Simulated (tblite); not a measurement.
C2H5Cu: geometry relaxation

C2H5Cu (Cu(C2H4)H), computed with GFN2-xTB geometry optimisation, gas phase (tblite 0.8.0).

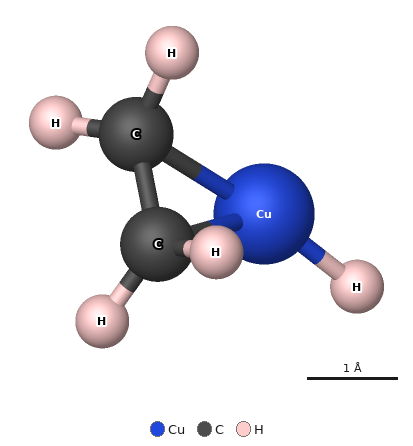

*The structure as given in the input (ball-and-stick view, seen at a tilt). Sticks mark near contacts.*

## The input
```
{"job": {"xc": "GFN2-xTB", "basis": "xTB", "kind": "relax"}, "charge": 0, "multiplicity": 1}
Cu    -0.134900     0.200900    -1.334200
C     -0.408300     0.588700     0.591400
C      0.385100    -0.549000     0.525900
H      0.053500     1.548800     0.834200
H     -1.461800     0.494000     0.850000
H     -0.055000    -1.533800     0.600200
H      1.450500    -0.494000     0.600400
H      0.179800    -0.246200    -2.692400
```

The first line tells a small driver script what to run in tblite; the rest is the geometry in Å.

Machine: 1 CPU thread, shared host.

Command:
```bash
OMP_NUM_THREADS=1 python <driver script> task.json out
```

## What the program printed
```
step      E/eV     max force
  0    -291.37543    0.804
  1    -291.38054    0.320
  2    -291.38194    0.087
  3    -291.38234    0.063
  4    -291.38254    0.034
  5    -291.38261    0.027
  6    -291.38267    0.022
  7    -291.38270    0.020
  8    -291.38272    0.015
  9    -291.38273    0.012
 10    -291.38274    0.013
 11    -291.38275    0.009
 12    -291.38276    0.004
 13    -291.38276    0.004
 14    -291.38276    0.007
 15    -291.38276    0.008
 16    -291.38276    0.004
 17    -291.38277    0.005
 18    -291.38277    0.004
 19    -291.38277    0.007
 20    -291.38277    0.008
 21    -291.38277    0.004
 22    -291.38277    0.003
 23    -291.38277    0.003
 24    -291.38278    0.004
 25    -291.38278    0.002
```

## Trajectory as extended XYZ (Å, eV, eV/Å), 12 frames, from step=0 to step=25
```
8
Properties=species:S:1:pos:R:3:forces:R:3 step=0 energy=-291.37543
Cu   -0.1349    0.2009   -1.3342   -0.0420   0.0430   0.0620
C    -0.4083    0.5887    0.5914    0.3880  -0.3380   0.0680
C     0.3851   -0.5490    0.5259   -0.7020   0.3840  -0.0750
H     0.0535    1.5488    0.8342   -0.0720  -0.1220  -0.0220
H    -1.4618    0.4940    0.8500    0.0410   0.0090  -0.0360
H    -0.0550   -1.5338    0.6002    0.1050   0.0820   0.0320
H     1.4505   -0.4940    0.6004    0.2540  -0.0190   0.0390
H     0.1798   -0.2462   -2.6924    0.0290  -0.0380  -0.0690
8
Properties=species:S:1:pos:R:3:forces:R:3 step=2 energy=-291.38194
Cu   -0.1359    0.2019   -1.3333   -0.0290   0.0290   0.0010
C    -0.4042    0.5857    0.5942   -0.0070  -0.0170   0.0850
C     0.3765   -0.5449    0.5244    0.0310   0.0330  -0.0310
H     0.0520    1.5457    0.8335   -0.0090  -0.0390  -0.0040
H    -1.4598    0.4943    0.8486    0.0360   0.0130  -0.0420
H    -0.0528   -1.5318    0.6010    0.0310   0.0230   0.0250
H     1.4528   -0.4945    0.6010   -0.0690  -0.0200   0.0020
H     0.1805   -0.2470   -2.6939    0.0160  -0.0230  -0.0360
8
Properties=species:S:1:pos:R:3:forces:R:3 step=4 energy=-291.38254
Cu   -0.1373    0.2033   -1.3334   -0.0150   0.0120  -0.0120
C    -0.4040    0.5851    0.5982    0.0180  -0.0200   0.0100
C     0.3767   -0.5439    0.5229   -0.0150   0.0080  -0.0100
H     0.0516    1.5440    0.8334    0.0170   0.0190   0.0190
H    -1.4586    0.4949    0.8466   -0.0330   0.0010  -0.0090
H    -0.0511   -1.5303    0.6022    0.0090  -0.0070   0.0150
H     1.4505   -0.4954    0.6011    0.0140  -0.0030   0.0000
H     0.1812   -0.2481   -2.6957    0.0060  -0.0100  -0.0120
8
Properties=species:S:1:pos:R:3:forces:R:3 step=6 energy=-291.38267
Cu   -0.1386    0.2044   -1.3341   -0.0050   0.0030  -0.0090
C    -0.4036    0.5846    0.6001   -0.0110   0.0170  -0.0080
C     0.3766   -0.5437    0.5219    0.0060  -0.0080   0.0060
H     0.0524    1.5442    0.8345    0.0070   0.0020   0.0170
H    -1.4598    0.4951    0.8454   -0.0080   0.0020  -0.0050
H    -0.0501   -1.5303    0.6034    0.0000  -0.0130   0.0060
H     1.4505   -0.4958    0.6012    0.0120   0.0020  -0.0040
H     0.1818   -0.2491   -2.6969    0.0000  -0.0030  -0.0030
8
Properties=species:S:1:pos:R:3:forces:R:3 step=9 energy=-291.38273
Cu   -0.1397    0.2052   -1.3350    0.0010  -0.0010   0.0010
C    -0.4039    0.5851    0.5999    0.0040  -0.0050  -0.0080
C     0.3766   -0.5439    0.5221   -0.0030   0.0040   0.0050
H     0.0532    1.5442    0.8366   -0.0030  -0.0090   0.0080
H    -1.4607    0.4955    0.8443    0.0080   0.0040  -0.0040
H    -0.0495   -1.5312    0.6044    0.0040   0.0060   0.0000
H     1.4511   -0.4958    0.6008   -0.0080   0.0030  -0.0020
H     0.1820   -0.2498   -2.6977   -0.0030  -0.0010  -0.0010
8
Properties=species:S:1:pos:R:3:forces:R:3 step=11 energy=-291.38275
Cu   -0.1400    0.2054   -1.3354    0.0030  -0.0020   0.0010
C    -0.4039    0.5853    0.5992    0.0060  -0.0070   0.0010
C     0.3765   -0.5438    0.5227   -0.0030   0.0020  -0.0030
H     0.0533    1.5435    0.8382    0.0000  -0.0010   0.0030
H    -1.4606    0.4960    0.8435    0.0000   0.0020  -0.0030
H    -0.0490   -1.5313    0.6049    0.0000   0.0040  -0.0010
H     1.4509   -0.4955    0.6004   -0.0030   0.0040   0.0010
H     0.1818   -0.2501   -2.6980   -0.0030  -0.0010   0.0010
8
Properties=species:S:1:pos:R:3:forces:R:3 step=13 energy=-291.38276
Cu   -0.1399    0.2053   -1.3354    0.0030  -0.0020   0.0000
C    -0.4038    0.5852    0.5991   -0.0020   0.0020   0.0030
C     0.3765   -0.5438    0.5226    0.0020  -0.0020  -0.0030
H     0.0532    1.5432    0.8386    0.0010   0.0010   0.0010
H    -1.4605    0.4961    0.8432   -0.0020   0.0000  -0.0020
H    -0.0489   -1.5311    0.6049   -0.0020  -0.0020  -0.0010
H     1.4507   -0.4952    0.6004    0.0020   0.0030   0.0020
H     0.1816   -0.2502   -2.6981   -0.0030  -0.0010   0.0010
8
Properties=species:S:1:pos:R:3:forces:R:3 step=15 energy=-291.38276
Cu   -0.1394    0.2050   -1.3353    0.0010   0.0000   0.0010
C    -0.4037    0.5851    0.5993   -0.0050   0.0060   0.0010
C     0.3765   -0.5438    0.5222    0.0030  -0.0010   0.0010
H     0.0534    1.5430    0.8393    0.0020   0.0010   0.0000
H    -1.4606    0.4964    0.8426   -0.0010  -0.0010  -0.0010
H    -0.0489   -1.5311    0.6048   -0.0010  -0.0030  -0.0030
H     1.4507   -0.4947    0.6006    0.0030  -0.0010   0.0020
H     0.1810   -0.2504   -2.6980   -0.0020  -0.0010   0.0000
8
Properties=species:S:1:pos:R:3:forces:R:3 step=18 energy=-291.38277
Cu   -0.1391    0.2049   -1.3352   -0.0010   0.0010   0.0000
C    -0.4037    0.5853    0.5993    0.0030  -0.0030   0.0000
C     0.3766   -0.5438    0.5222   -0.0010   0.0020   0.0020
H     0.0536    1.5429    0.8399   -0.0010   0.0000   0.0000
H    -1.4608    0.4964    0.8419    0.0000   0.0000   0.0000
H    -0.0488   -1.5312    0.6044    0.0020   0.0020  -0.0030
H     1.4508   -0.4943    0.6010   -0.0020  -0.0020   0.0020
H     0.1804   -0.2508   -2.6981   -0.0010  -0.0010   0.0000
8
Properties=species:S:1:pos:R:3:forces:R:3 step=20 energy=-291.38277
Cu   -0.1388    0.2050   -1.3351   -0.0020   0.0010  -0.0020
C    -0.4037    0.5855    0.5994    0.0050  -0.0060  -0.0010
C     0.3767   -0.5436    0.5225   -0.0010   0.0010   0.0000
H     0.0538    1.5430    0.8405   -0.0020   0.0000   0.0000
H    -1.4609    0.4965    0.8413    0.0010   0.0010   0.0000
H    -0.0485   -1.5312    0.6035    0.0010   0.0030  -0.0010
H     1.4509   -0.4943    0.6016   -0.0010  -0.0010   0.0030
H     0.1797   -0.2513   -2.6982    0.0000  -0.0010   0.0010
8
Properties=species:S:1:pos:R:3:forces:R:3 step=22 energy=-291.38277
Cu   -0.1386    0.2051   -1.3351   -0.0020   0.0010  -0.0020
C    -0.4035    0.5854    0.5996    0.0010   0.0000  -0.0010
C     0.3768   -0.5435    0.5226    0.0020  -0.0010  -0.0020
H     0.0537    1.5430    0.8409   -0.0020   0.0000   0.0010
H    -1.4609    0.4965    0.8408    0.0020   0.0010   0.0000
H    -0.0483   -1.5311    0.6027   -0.0020  -0.0010   0.0000
H     1.4509   -0.4944    0.6022    0.0020   0.0000   0.0020
H     0.1790   -0.2517   -2.6982    0.0000   0.0000   0.0010
8
Properties=species:S:1:pos:R:3:forces:R:3 step=25 energy=-291.38278
Cu   -0.1388    0.2053   -1.3353   -0.0010   0.0000   0.0010
C    -0.4033    0.5854    0.5995   -0.0010   0.0020  -0.0010
C     0.3770   -0.5435    0.5225    0.0010   0.0000  -0.0010
H     0.0535    1.5430    0.8413    0.0010   0.0000   0.0000
H    -1.4607    0.4966    0.8404    0.0000  -0.0010   0.0000
H    -0.0483   -1.5310    0.6021   -0.0010   0.0000   0.0000
H     1.4511   -0.4944    0.6030    0.0010   0.0000   0.0010
H     0.1786   -0.2521   -2.6980    0.0000   0.0000  -0.0010
```

## Key numbers

| quantity | value |
| --- | --- |
| outcome | converged |
| total energy | −291.3828 eV |
| peak memory | 0.17 GiB |

Cost: the GFN2-xTB geometry optimisation behind this (8 atoms in its input) needed 0.08 s (wall time) on one thread of Arm Neoverse V2. The machine was shared, so the time is rough.
